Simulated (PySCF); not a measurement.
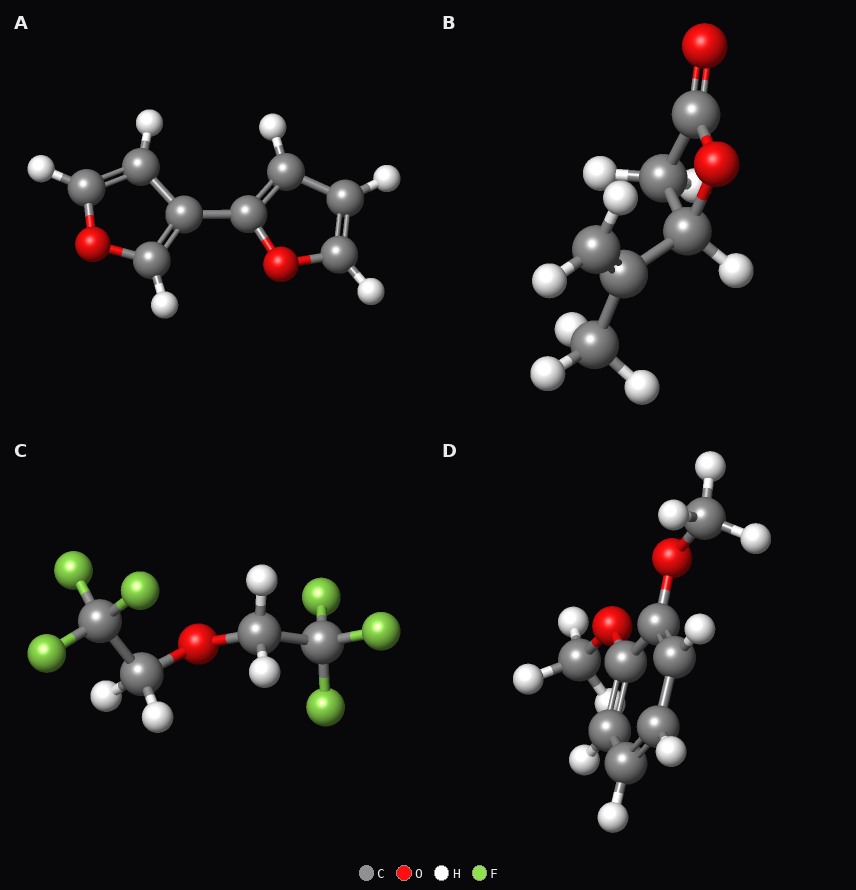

Source: calculation with PySCF.

```xyz
16
charge 0, multiplicity 1
C     2.6413   -0.2276   -0.2705
C     2.2740   -0.0718    1.0326
O     0.9320    0.0232    1.1343
C     0.4123   -0.0706   -0.1130
C    -1.0241    0.0075   -0.2431
C    -1.7953   -0.0732   -1.4535
C    -3.0963    0.0495   -1.0762
O    -3.1900    0.1981    0.2603
C    -1.9410    0.1729    0.7624
C     1.4267   -0.2270   -1.0216
H     3.6550   -0.3307   -0.6510
H     2.8308   -0.0120    1.9637
H    -1.4203   -0.2057   -2.4654
H    -4.0327    0.0500   -1.6278
H    -1.8398    0.2824    1.8380
H     1.3153   -0.3296   -2.0983
```

Which panel shows the molecule in this file?

Answer. A. The file holds C8H6O2, `c1coc(-c2ccoc2)c1`.

Time and hardware: 4 timed runs behind this (inputs of 15 to 20 atoms) took 49 s to 3.3 min of wall time each, on one thread (processor not recorded).
